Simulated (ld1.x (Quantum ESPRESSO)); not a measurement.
**Pseudopotential generation for As: PAW, PBE**

Do these settings give a usable potential? It is generated, then checked for transferability, scattering, ghosts and hardness.

The numbers are computed with ld1.x (Quantum ESPRESSO) 7.5 (PBE, scalar-relativistic, spin-unpolarised reference atom).

## 1. The atom and the settings

The settings as typed:

```json
{
 "element": "arsenic (As, Z = 33)",
 "type": "PAW",
 "frozen core": "[Ne]",
 "valence charge": "23",
 "reference configuration": "3s2 3p6 3d10 4s2 4p3",
 "partial waves": "3s (bound): rcut 0.85, rcutus 1.00 bohr; 4s (bound): rcut 0.85, rcutus 1.00 bohr; 3p (bound): rcut 0.85, rcutus 0.95 bohr; 4p (bound): rcut 0.85, rcutus 0.95 bohr; 3d (bound): rcut 0.50, rcutus 0.65 bohr; 3d channel at -2.6 Ry: rcut 0.50, rcutus 0.65 bohr",
 "local potential": "all-electron potential smoothed inside 0.70 bohr (lloc = -1)",
 "core correction": "Bessel-smoothed model core inside 0.60 bohr",
 "augmentation charge": "BESSEL, radius 0.50 bohr"
}
```

The nodes and maxima of the atom's own shells, from an earlier all-electron run, set the scale for the radii.

All-electron outer shells of the reference configuration (PBE, scalar-relativistic, ld1.x):

```
shell  level (eV)  outermost node (bohr)  outermost maximum (bohr)
   2s    -1486.76                   0.06                      0.17
   2p    -1303.65                      –                      0.14
   3s     -190.31                   0.25                      0.52
   3p     -133.68                   0.22                      0.52
   3d      -40.65                      –                      0.47
   4s      -14.49                   0.73                      1.61
   4p       -5.19                   0.78                      2.00
```

## 2. The generation run

File As.in:

```
 &input
   title='As', zed=33., rel=1, dft='PBE', iswitch=3,
   config='[Ar] 3d10 4s2 4p3',
   nld=3, rlderiv=1.10, eminld=-16.0, emaxld=5.0, deld=0.04
 /
 &inputp
   pseudotype=3, lpaw=.true., tm=.true., lloc=-1, rcloc=0.70,
   nlcc=.true., new_core_ps=.true., rcore=0.60,
   which_augfun='BESSEL', rmatch_augfun=0.50,
   file_pseudopw='As.UPF', file_wfcaegen='ae.wfc', file_wfcncgen='nc.wfc', file_beta='beta', file_chi='chi', file_wfcusgen='us.wfc'
 /
6
3S  1  0   2.00   0.00  0.85  1.00  0.0
4S  2  0   2.00   0.00  0.85  1.00  0.0
3P  2  1   6.00   0.00  0.85  0.95  0.0
4P  3  1   3.00   0.00  0.85  0.95  0.0
3D  3  2  10.00   0.00  0.50  0.65  0.0
3D  3  2   0.00  -2.60  0.50  0.65  0.0
 &test
   configts(1)='3s2 3p6 3d10 4s2 4p3'
 /
```

Launch:

```
$ ld1.x < As.in > As.out
```

The output, As.out (without the banner and most projector matrices):

```text
     Program LD1 v.7.5
     --------------------------- All-electron run ----------------------------

     As
     scalar relativistic calculation

     atomic number is 33.00
     dft =PBE   lsd =0 sic =0 latt =0  beta=0.20 tr2=1.0E-14
     Exchange-correlation= PBE
                           (   1   4   3   4   0   0   0)
     mesh =1209 r(mesh) =  99.83237 a.u. xmin = -7.00 dx = 0.01250
     1 Ry =  13.60569312 eV, c = 137.03599908

     n l     nl                  e(Ry)          e(Ha)          e(eV)
     1 0     1S 1( 2.00)      -861.3695      -430.6848    -11719.5295
     2 0     2S 1( 2.00)      -109.2749       -54.6374     -1486.7602
     2 1     2P 1( 6.00)       -95.8167       -47.9084     -1303.6530
     3 0     3S 1( 2.00)       -13.9872        -6.9936      -190.3057
     3 1     3P 1( 6.00)        -9.8251        -4.9126      -133.6776
     3 2     3D 1(10.00)        -2.9874        -1.4937       -40.6457
     4 0     4S 1( 2.00)        -1.0653        -0.5326       -14.4939
     4 1     4P 1( 3.00)        -0.3818        -0.1909        -5.1949

     final scf error:  5.2E-15 reached in  40 iterations

     Etot =   -4521.616832 Ry,   -2260.808416 Ha,  -61519.731037 eV

     Ekin =    4608.673546 Ry,    2304.336773 Ha,   62704.197967 eV
     Encl =  -10898.739009 Ry,   -5449.369505 Ha, -148284.898385 eV
     Eh   =    1935.664236 Ry,     967.832118 Ha,   26336.053587 eV
     Exc  =    -167.215605 Ry,     -83.607802 Ha,   -2275.084206 eV

     normalization and overlap integrals

     s(1S/1S) =  1.000000  <r> =   0.0455  <r2> =    0.0028  r(max) =   0.0296
     s(2S/2S) =  1.000000  <r> =   0.2028  <r2> =    0.0485  r(max) =   0.1701
     s(2P/2P) =  1.000000  <r> =   0.1772  <r2> =    0.0385  r(max) =   0.1358
     s(3S/3S) =  1.000000  <r> =   0.5983  <r2> =    0.4125  r(max) =   0.5239
     s(3P/3P) =  1.000000  <r> =   0.6172  <r2> =    0.4477  r(max) =   0.5239
     s(3D/3D) =  1.000000  <r> =   0.6783  <r2> =    0.5823  r(max) =   0.4740
     s(4S/4S) =  1.000000  <r> =   1.9394  <r2> =    4.3371  r(max) =   1.6136
     s(4P/4P) =  1.000000  <r> =   2.5548  <r2> =    7.7624  r(max) =   1.9957

     ------------------------ End of All-electron run ------------------------

     --------------------- Generating PAW atomic setup --------------------

      Generating local potential from pseudized AE potential:
      Matching radius rcloc =   0.7000

      Local pseudo, rcloc= 0.707 Estimated cut-off energy=    48.97 Ry

      Computing core charge for nlcc:

       r > 0.60 : true rho core
      Core charge pseudized with two Bessel functions
      Integrated core pseudo-charge :   0.45
      Wfc-us  3S rcutus= 1.003  Estimated cut-off energy=    54.12 Ry
      Wfc-us  4S rcutus= 1.003  Estimated cut-off energy=   111.01 Ry
      Wfc-us  3P rcutus= 0.955  Estimated cut-off energy=    91.81 Ry
      Wfc-us  4P rcutus= 0.955  Estimated cut-off energy=   169.43 Ry
      Wfc-us  3D rcutus= 0.656  Estimated cut-off energy=   263.72 Ry
      Wfc-us  3D rcutus= 0.656  Estimated cut-off energy=   264.96 Ry

     Required augmentation: BESSEL   radius:    0.500000
     Suggested rho cutoff for augmentation: 389.95 Ry

     Estimated PAW energy = -771.201295 Ryd

     The PAW screened D coefficients
    21.95835    13.40970     0.00000     0.00000     0.00000     0.00000
    13.40970     6.74461     0.00000     0.00000     0.00000     0.00000
     0.00000     0.00000     0.07426     1.72779     0.00000     0.00000
     0.00000     0.00000     1.72779     0.51493     0.00000     0.00000
     0.00000     0.00000     0.00000     0.00000    -5.18881    -3.45948
     0.00000     0.00000     0.00000     0.00000    -3.45948    -2.30633

     The PAW descreened D coefficients (US)
     3.85815    -3.49244     0.00000     0.00000     0.00000     0.00000
    -3.49244    -3.74198     0.00000     0.00000     0.00000     0.00000
     0.00000     0.00000    10.43273    -1.78794     0.00000     0.00000
     0.00000     0.00000    -1.78794    -2.35545     0.00000     0.00000
     0.00000     0.00000     0.00000     0.00000     2.17806     1.50441
     0.00000     0.00000     0.00000     0.00000     1.50441     1.03823

     ------------------- End of pseudopotential generation -------------------

     [... the all-electron block is printed once more ...]


     Computing logarithmic derivative in   1.10215
     Computing logarithmic derivative in   1.10215
     Computing the partial wave expansion
     R is outside the sphere for l=    0 j= 0.00
     R is outside the sphere for l=    0 j= 0.00
     R is outside the sphere for l=    1 j= 0.00
     R is outside the sphere for l=    1 j= 0.00
     R is outside the sphere for l=    2 j= 0.00
     R is outside the sphere for l=    2 j= 0.00

     ---------------------- Testing the pseudopotential ----------------------

     As
     scalar relativistic calculation

     atomic number is 33.00   valence charge is 23.00
     dft = SLA  PW   PBX  PBC   lsd =0 sic =0 latt =0  beta=0.20 tr2=1.0E-14
     mesh =1209 r(mesh) =  99.83237 xmin = -7.00 dx = 0.01250

     n l     nl             e AE (Ry)        e PS (Ry)    De AE-PS (Ry)
     1 0     3S   1( 2.00)      -13.98721      -13.98745        0.00024
     2 1     3P   1( 6.00)       -9.82512       -9.82537        0.00025
     3 2     3D   1(10.00)       -2.98741       -2.98771        0.00031
     2 0     4S   1( 2.00)       -1.06528       -1.06528       -0.00001
     3 1     4P   1( 3.00)       -0.38182       -0.38178       -0.00003

     eps = 3.3E-15  iter = 11

     Etot =   -4521.616832 Ry,   -2260.808416 Ha,  -61519.731037 eV
     Etotps =  -771.212480 Ry,    -385.606240 Ha,  -10492.880339 eV

     Ekin =     728.427177 Ry,     364.213588 Ha,    9910.756632 eV
     Encl =   -1892.970440 Ry,    -946.485220 Ha,  -25755.174900 eV
     Ehrt =     560.546875 Ry,     280.273438 Ha,    7626.628769 eV
     Ecxc =    -167.216092 Ry,     -83.608046 Ha,   -2275.090839 eV
     (Ecc =      -0.853791 Ry,      -0.426895 Ha,     -11.616416 eV)

     ---------------------- End of pseudopotential test ----------------------
```

Wall time 2.1 s (1 thread of Neoverse-V1, shared host). This counts the later configuration tests of the new file too.

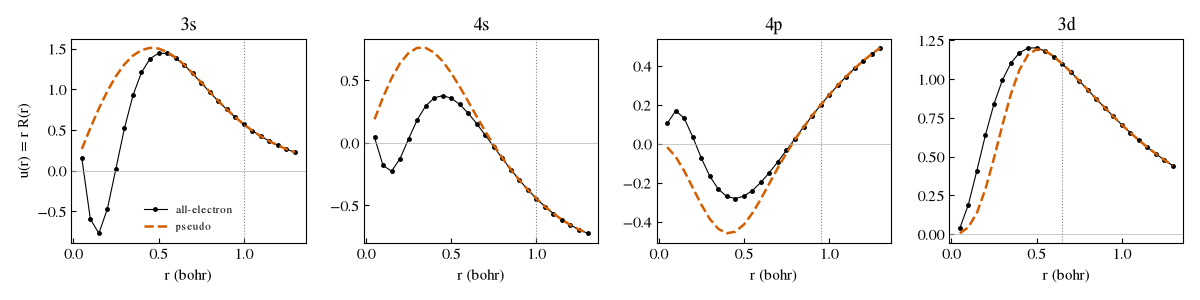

Bound waves of the atom and their pseudo partners (3s, 4s, 4p, 3d), with the matching radii dotted. The curves join 26 sampled radii, too few to resolve the innermost nodes.

(Part 1 of 2 ends here.)
